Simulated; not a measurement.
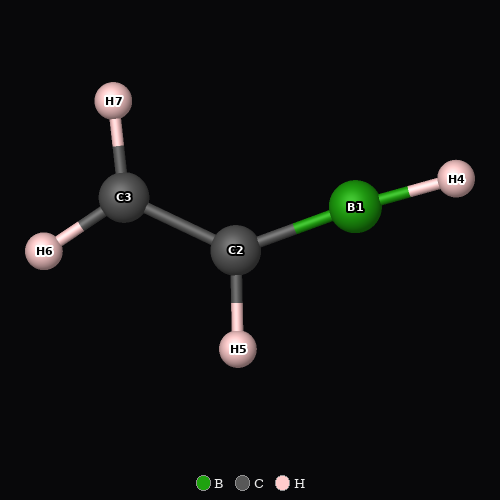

The system is C₂H₄B, SMILES [BH]C=C, spin multiplicity 2; the picture shows the reference structure. First axis: angle B1–C2–C3. Second axis: dihedral B1–C2–C3–H6. Nothing is relaxed (all other coordinates rigid). The scan uses a 9 × 10 grid. Points are written as (first, second). All energies are given in kJ/mol relative to the lowest grid point. Energies and slopes of some neighbouring points disagree (a jump in structure or state, or too coarse a mesh). These are results of an electronic-structure code, UKS r2SCAN0-D4/def2-TZVP, not measurements.

Its coordinates:

| atom | x (Å) | y (Å) | z (Å) |
| --- | --- | --- | --- |
| B | -1.2484 | -0.2850 | -0.7347 |
| C | -0.0598 | 0.2973 | -0.2153 |
| C | 0.8969 | -0.0979 | 0.6965 |
| H | -2.2452 | -0.6803 | -1.2011 |
| H | 0.0847 | 1.2789 | -0.6775 |
| H | 1.7354 | 0.5357 | 0.9314 |
| H | 0.8365 | -1.0486 | 1.2006 |

Range: angle B1–C2–C3 from 89.7 to 179.0°; dihedral B1–C2–C3–H6 from −180 to 144°.

Question: What landscape does the calculation give?

Answer: The lowest grid point is at (134.4°, −180°). Some other grid points that lie below all their computed neighbours, which need not make them true minima: (134.4°, 0°) (0.03 kJ/mol higher). The highest grid point, (179.0°, −108°), lies 97 kJ/mol above the lowest.

| dihedral B1–C2–C3–H6 ↓, angle B1–C2–C3 → | 89.7 | 100.9 | 112.1 | 123.2 | 134.4 | 145.5 | 156.7 | 167.8 | 179.0 |
| --- | --- | --- | --- | --- | --- | --- | --- | --- | --- |
| 144 | 59 | 47 | 38 | 33 | 30 | 33 | 39 | 48 | 64 |
| 108 | 87 | 87 | 85 | 81 | 78 | 78 | 81 | 86 | 97 |
| 72 | 88 | 88 | 85 | 81 | 78 | 79 | 82 | 86 | 97 |
| 36 | 59 | 47 | 38 | 33 | 31 | 33 | 40 | 49 | 64 |
| 0 | 76 | 46 | 21 | 5 | 0 | 4 | 14 | 27 | 47 |
| −36 | 59 | 47 | 38 | 33 | 30 | 33 | 39 | 48 | 63 |
| −72 | 87 | 87 | 85 | 81 | 78 | 78 | 81 | 86 | 96 |
| −108 | 87 | 88 | 85 | 81 | 78 | 79 | 82 | 86 | 97 |
| −144 | 59 | 47 | 38 | 33 | 31 | 33 | 40 | 49 | 64 |
| −180 | 76 | 46 | 21 | 5 | 0 | 4 | 14 | 27 | 47 |

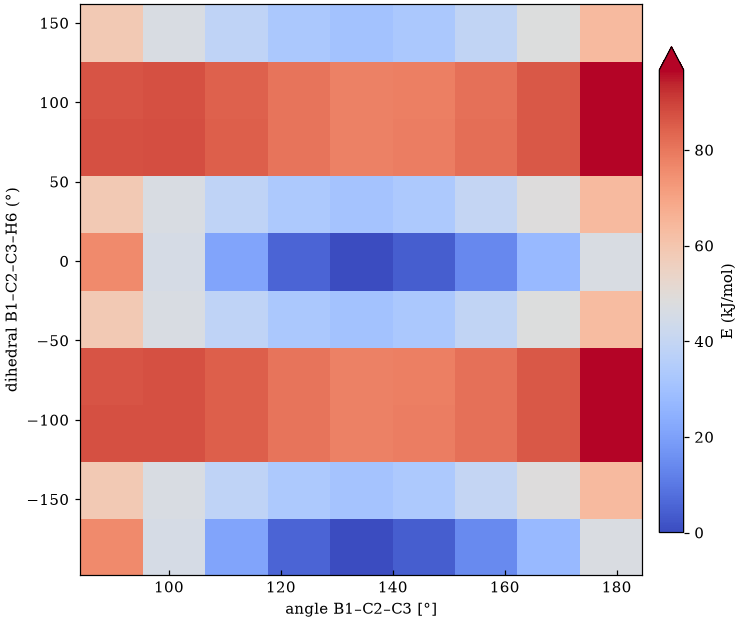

The picture shows one coloured cell a grid point, one colour for all values above the top of the scale.

Each point was launched as `dft run input.yaml --threads 1 --pin off --max-ram 2560MiB --backend cpu --events-out ev --progress --plain --runs-dir out`. The whole map (90 points run) took 15 min on 1 thread of Arm Neoverse V1, with other jobs on the host.
